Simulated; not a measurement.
System: H2S···CH2F2 (SMILES S.FCF).

The calculation's input:

```
crystal:
  periodic: [false, false, false]
  atoms:
    - {symbol: S, position_ang: [-0.356177, -0.186250, -2.394925]}
    - {symbol: H, position_ang: [-0.087175, 1.000994, -1.829874]}
    - {symbol: H, position_ang: [0.710815, -0.756458, -1.813916]}
    - {symbol: F, position_ang: [0.918449, -0.759258, 2.755139]}
    - {symbol: C, position_ang: [-0.200035, -0.058863, 3.059201]}
    - {symbol: F, position_ang: [0.010692, 1.238554, 2.733021]}
    - {symbol: H, position_ang: [-1.027014, -0.441279, 2.456714]}
    - {symbol: H, position_ang: [-0.372519, -0.125286, 4.136370]}
basis:
  gaussian: {orbitals: "def2-TZVPPD.json"}
hamiltonian: {xc: pbe0, dispersion: d4}
output: {orbitals: {seedname: orbitals}}
```

Command:

```sh
dft run in.yaml --threads 4 --pin off --events-out ev --progress --plain --max-ram 9574MiB
```

Geometry: rigid move from PBE0-D4/def2-TZVP.

These are results of RKS PBE0-D4/def2-TZVPPD, not measurements.

Question: Predict the electron density and electron localisation function between the atoms.

Answer: C–H (1.09 Å): ρ is about 2.2 e/Å³ halfway; the ELF climbs to about 1 towards the hydrogen, as it does in any bond to H: a covalent bond by its length.

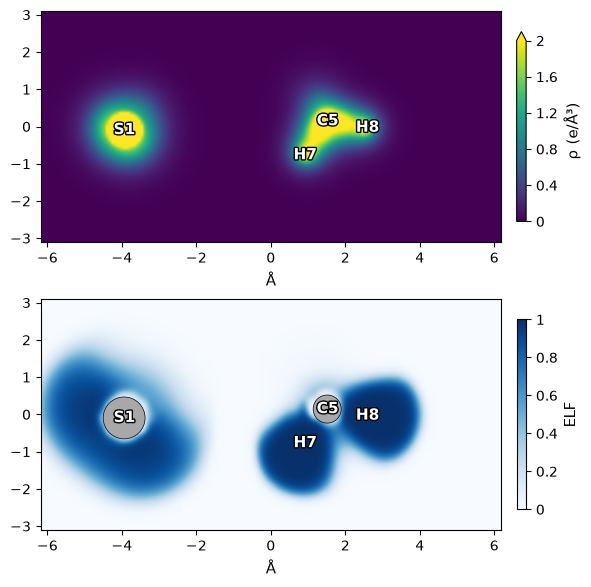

Computed electron density and electron localisation function on the plane of atoms H7, C5 and H8, in this order. Grey discs cover the atomic cores in the ELF map. 

The PBE0-D4/def2-TZVPPD run behind this (8 atoms in its input) took 1.4 s on 4 threads of Intel Xeon Platinum 8581C. The host was shared with other jobs. The program was a development build.
